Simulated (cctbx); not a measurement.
# What bonding does to the structure factors of AgCl

AgCl in the cubic space group Fm3̄m; a = 5.613 Å. Static structure factors of the conventional cell, from a PBE density from GPAW (a 450 eV cutoff and 6 × 6 × 6 k-points), are set against those of free spherical atoms at the same places. The geometry is the one relaxed with PBE.

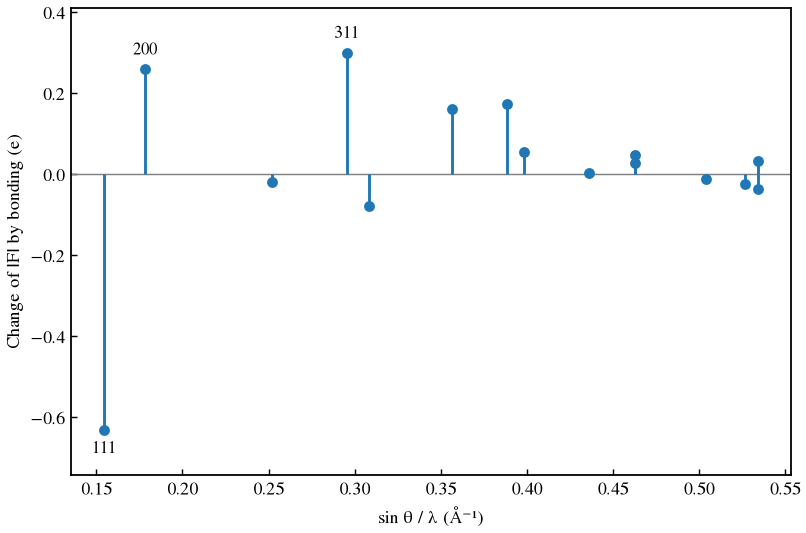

Among the reflections shown the largest change is on 111: |F| goes from 109.57 to 108.94 e, a change of −0.6 %. Past 0.36 Å⁻¹ no reflection shown changes by more than 0.18 e. Bonding rearranges the outer electrons, which are spread out and therefore scatter to small angles alone.

Unless a measurement is named, the values are calculated.

Wall times in the study that this comes from, which may hold more runs than are used here (AgCl), all on 1 thread of Intel Xeon at 2.80GHz (Skylake/Cascade Lake), shared host:

| program | run | level | atoms | k-mesh | cutoff | wall time |
| --- | --- | --- | --- | --- | --- | --- |
| GPAW | SCF and density | PBE | 2 | 6×6×6 | 450 eV | 12 s |
| cctbx | structure factors | – | – | – | – | 0.5 s |

Each time is that of one step. Some steps read the files of earlier runs, which need not all be listed here.
